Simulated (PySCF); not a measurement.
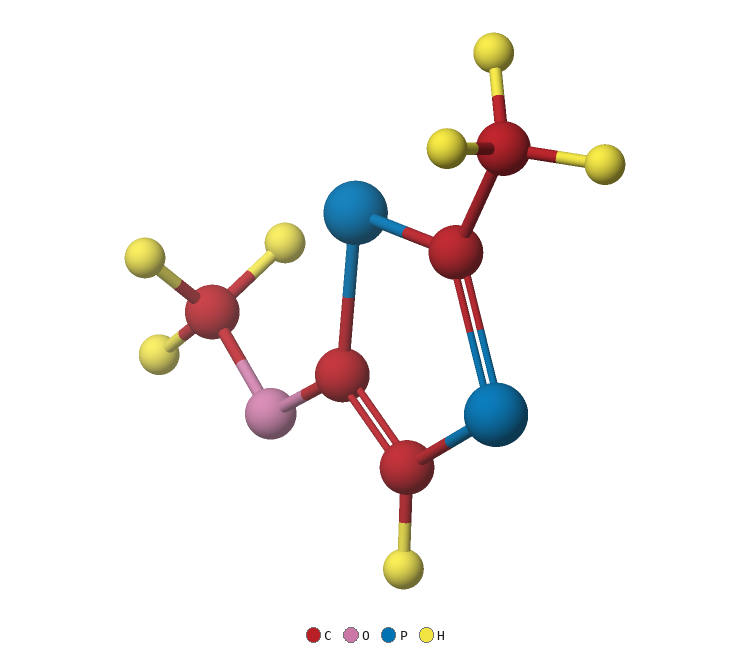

Charge −1, singlet. The computed structure is the end point of a GFN2-xTB optimisation. No frequency run is at hand to confirm it as a minimum. Level of theory: B3LYP/def2-SVPD, gas phase (PySCF 2.14.0).

What is the HOMO energy (Kohn–Sham orbital)?

−0.55 eV.

Estimate the mean static polarisability.

129.8 bohr³.

The geometry is semi-empirical. Around P such bond lengths and angles can be off by a tenth of an ångström or more and by several degrees, and values that hang on the shape move with them.

Cost: the TDDFT B3LYP/def2-SVPD run behind this (15 atoms in its input) took 19 s of wall time on one thread of AMD EPYC 9R45, with a peak memory of 0.87 GiB. The host was shared, so the time is rough.
